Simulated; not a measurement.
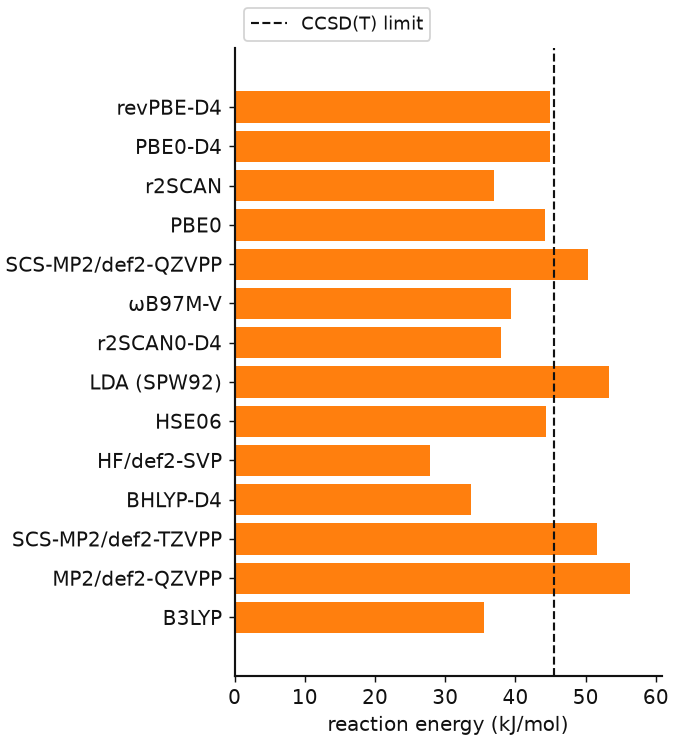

Electronic reaction energy of C₃H₇F (CCCF) + SiH₃ ([SiH3]) [doublet] → C₃H₆F (C[CH]CF) [doublet] + SiH₄ ([SiH4]) (SMILES in brackets) at several levels (functionals in def2-TZVPP unless a basis is named), isolated molecules at PBE0-D4 triple-zeta geometries, minima by their frequencies, no zero-point or thermal terms. The line is frozen-core CCSD(T) at the basis limit (MP2 extrapolated from triple and quadruple zeta, plus CCSD(T) less MP2 in a smaller set). No dispersion term is added to r2SCAN, PBE0, HSE06 and B3LYP. The distance of SCS-MP2/def2-QZVPP, HF/def2-SVP, SCS-MP2/def2-TZVPP and MP2/def2-QZVPP to the limit includes basis error.

**What do zero-point energy and temperature add?**

Zero-point change −14.1 kJ/mol; at 298.15 K and 1 bar the CCSD(T) limit plus thermal terms gives an enthalpy of reaction of 33.4 and a free energy of 29.4 kJ/mol (harmonic PBE0-D4 modes, ideal gas).

**Which level comes closest to the line (CCSD(T) limit), and which misses most?**

Closest revPBE-D4 (45.0 kJ/mol), against 45.5 kJ/mol; farthest HF/def2-SVP (27.9 kJ/mol).

Note: one conformer of each flexible molecule.
